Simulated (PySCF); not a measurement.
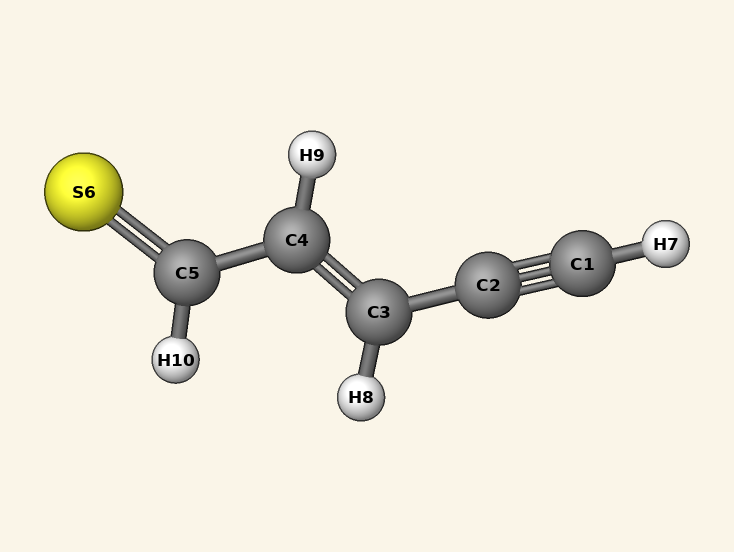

The questions are on isotropic NMR shieldings of the H atoms. Computed geometry: PBE0-D3(BJ)/def2-SVP optimisation. No frequency run is at hand to confirm it as a minimum. Properties computed with GIAO B97-D/pcSseg-2 NMR shielding, non-relativistic, gas phase (PySCF 2.14.0).

Question: Which H atom is the most shielded (lowest chemical shift)?

Answer: H7 (26.72 ppm).

Question: Which H atom is the least shielded (highest chemical shift)?

Answer: H10 (19.87 ppm).

Question: How wide is the range of H shifts?

Answer: 6.85 ppm.

List the isotropic NMR shieldings of the H atoms.

```json
{"atom": "H7", "σ (ppm)": "26.72"}
{"atom": "H8", "σ (ppm)": "25.27"}
{"atom": "H9", "σ (ppm)": "24.56"}
{"atom": "H10", "σ (ppm)": "19.87"}
```

The B97-D/pcSseg-2 NMR shielding run behind this (10 atoms in its input) took 46 s of wall time on one thread (processor not recorded).
